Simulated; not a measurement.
SiPH5 (SMILES [SiH3]P): the energy, rung by rung

SiPH5: 7 atoms, total charge 0, spin state singlet. SMILES: `[SiH3]P`. Geometry: relaxed at GFN2-xTB.

```csv
atom,x (Å),y (Å),z (Å)
Si,-0.6408,-0.3615,-0.3959
P,1.0613,-0.0091,1.0077
H,-1.8255,-0.6029,0.4263
H,-0.2989,-1.5443,-1.1846
H,-0.8905,0.7689,-1.2937
H,0.6647,1.2602,1.3871
H,1.9298,0.4888,0.0531
```

Each level gives the energy change with the Si1–H4 bond stretched from 1.462 to 2.924 Å (eV). The values are calculated.

```json
{"level": "HF/STO-3G (restricted)", "kind": "Hartree–Fock", "program": "unnamed code", "value (eV)": "7.95", "less FCI/STO-3G": "+3.25", "CPU time (all runs)": "0.52 s"}
{"level": "PBE/STO-3G (restricted)", "kind": "GGA", "program": "unnamed code", "value (eV)": "5.61", "less FCI/STO-3G": "+0.91", "CPU time (all runs)": "3.2 s"}
{"level": "r2SCAN/STO-3G (restricted)", "kind": "meta-GGA", "program": "unnamed code", "value (eV)": "5.97", "less FCI/STO-3G": "+1.27", "CPU time (all runs)": "7.2 s"}
{"level": "r2SCAN0/STO-3G (restricted)", "kind": "hybrid meta-GGA", "program": "unnamed code", "value (eV)": "6.51", "less FCI/STO-3G": "+1.81", "CPU time (all runs)": "7.1 s"}
{"level": "B2PLYP/STO-3G (restricted)", "kind": "double hybrid", "program": "unnamed code", "value (eV)": "6.07", "less FCI/STO-3G": "+1.37", "CPU time (all runs)": "4 s"}
{"level": "RPA@PBE/STO-3G (restricted)", "kind": "RPA", "program": "unnamed code", "value (eV)": "5.40", "less FCI/STO-3G": "+0.70", "CPU time (all runs)": "4.8 s"}
{"level": "MP2/STO-3G (restricted)", "kind": "perturbation theory", "program": "unnamed code", "value (eV)": "6.16", "less FCI/STO-3G": "+1.46", "CPU time (all runs)": "0.46 s"}
{"level": "CCSDT(Q)/STO-3G (restricted)", "kind": "coupled cluster or CI", "program": "unnamed code", "value (eV)": "4.70", "less FCI/STO-3G": "0.00", "CPU time (all runs)": "0.83 s"}
{"level": "FCI/STO-3G", "kind": "exact in the basis", "program": "unnamed code", "value (eV)": "4.70", "less FCI/STO-3G": "0.00", "CPU time (all runs)": "27 s"}
```

FCI/STO-3G is exact within its basis and frozen core, so for wave-function methods in that basis the difference is their error; functionals converge differently with the basis, so for them it is only a difference. A spin-restricted reference rises too steeply as a bond breaks; here HF/STO-3G, PBE/STO-3G, r2SCAN/STO-3G, r2SCAN0/STO-3G, B2PLYP/STO-3G, RPA@PBE/STO-3G, MP2/STO-3G lie well above the multireference or unrestricted value. The first shape isn't each level's own minimum. The values span 4.70 to 7.95 eV. All rows use very small basis sets, so none should be taken for the real molecule's value. In so small a basis fixed costs decide the times, and correlated methods can beat functionals. CPU times are rough (shared hosts).

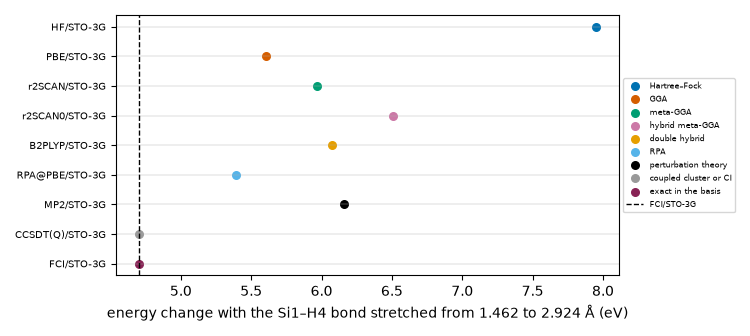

The values of the table, level by level.

Hardware for the timed runs behind this: one thread of Arm Neoverse V1. The machines were shared with other jobs. The program was a development build.
